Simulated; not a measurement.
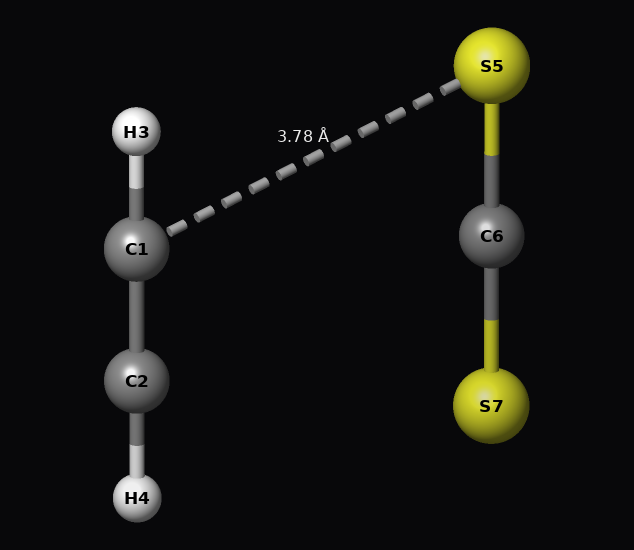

Two molecules or ions; the broken line marks their closest contact (measured against van der Waals radii). The computed structure is the end point of a PBE0-D4/def2-TZVP optimisation. No frequency run is at hand to confirm it as a minimum. Program: an electronic-structure code.

Which two species are they?

Answer. C2H2 and CS2 (`C#C.S=C=S`).

Give the counterpoise-corrected interaction energy (kcal/mol, monomers kept as in the pair) with CCSD(T)/CBS (MP2 limit from def2-TZVPPD and def2-QZVPPD plus CCSD(T) − MP2); RHF-MP2 (frozen core)/def2-QZVPPD; ωB97M-V/def2-SVP; RHF-CCSD(T) (frozen core)/def2-SVP; RHF-CCSD(T) (frozen core)/def2-TZVPPD.

```csv
level,interaction energy (kcal/mol)
CCSD(T)/CBS (MP2 limit from def2-TZVPPD and def2-QZVPPD plus CCSD(T) − MP2),−1.3
RHF-MP2 (frozen core)/def2-QZVPPD,−1.8
ωB97M-V/def2-SVP,−1.2
RHF-CCSD(T) (frozen core)/def2-SVP,−0.1
RHF-CCSD(T) (frozen core)/def2-TZVPPD,−1.0
```

Timing: 12 of the runs behind this (inputs of 3 to 7 atoms) took 0.7 s to 1.9 min of wall time each (median 6.7 s), on 4 threads of Arm Neoverse V1. The hosts were shared, so the times are rough. The program was a development build.
